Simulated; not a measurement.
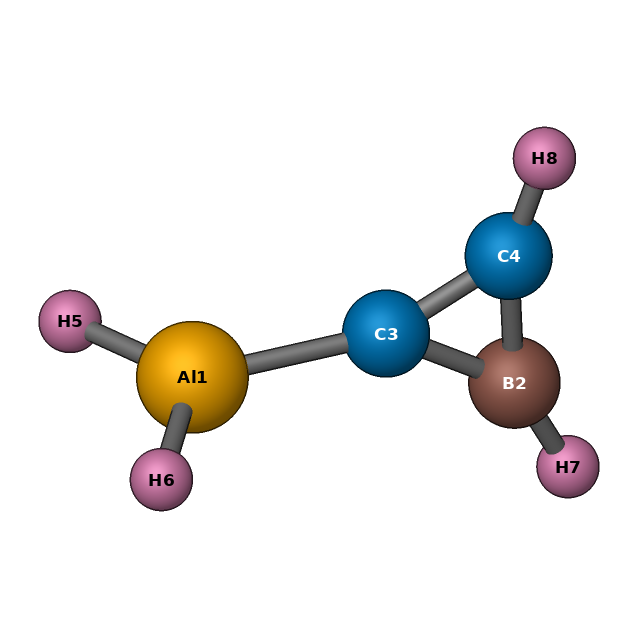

The questions are on Mulliken charges. The geometry was computed by an optimisation with PBE-D4/def2-SVP. No frequency run is at hand to confirm it as a minimum. Level of theory: RKS PBE-D4/def2-SVP.

List the Mulliken charges.

```tsv
atom	value (e)
Al1	0.48
B2	−0.20
C3	−0.13
C4	0.06
H5	−0.14
H6	−0.14
H7	0.03
H8	0.04
```

Mulliken values depend strongly on the basis set and can even reverse the polarity of a bond.

Cost: the run behind this (8 atoms in its input) took 51 s of wall time on 2 threads of Arm Neoverse V2. The host was shared with other jobs. The program was a development build.
